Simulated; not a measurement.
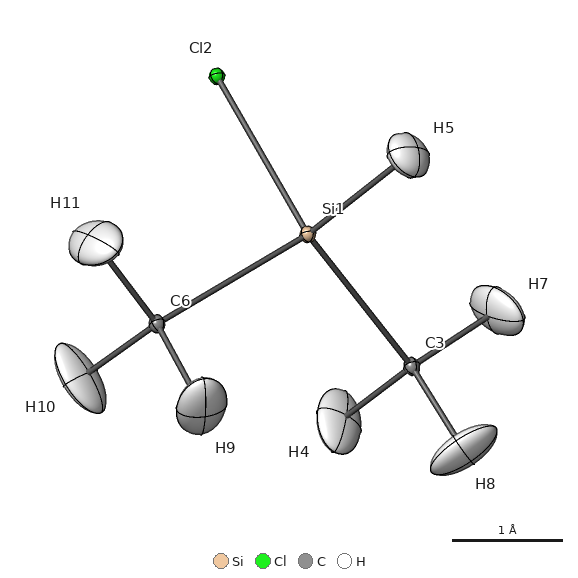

Displacement ellipsoids at the 50 % level, from the internal vibrations of the free molecule (harmonic, no overall translation or rotation; no half-axis is drawn under 0.075 Å). Vibrations computed with RKS PBE0-D4/def2-TZVP. Temperature: 100 K.

Give the displacement parameters, one line for each set of equivalent atoms.

```
   atom  U_eq (Å²)   rms amplitudes (Å)
    Si1    0.00099  0.029, 0.030, 0.035
    Cl2    0.00060  0.014, 0.027, 0.030
 C3, C6     0.0021  0.029, 0.047, 0.057
H4, H10     0.0286  0.076, 0.154, 0.238
     H5     0.0171  0.092, 0.146, 0.147
H7, H11     0.0273  0.084, 0.152, 0.227
 H8, H9     0.0279  0.088, 0.152, 0.230
```

Run time: the PBE0-D4/def2-TZVP vibrational analysis behind this (11 atoms in its input) needed 2 min (wall time) on 4 threads (processor not recorded). The program was a development build.
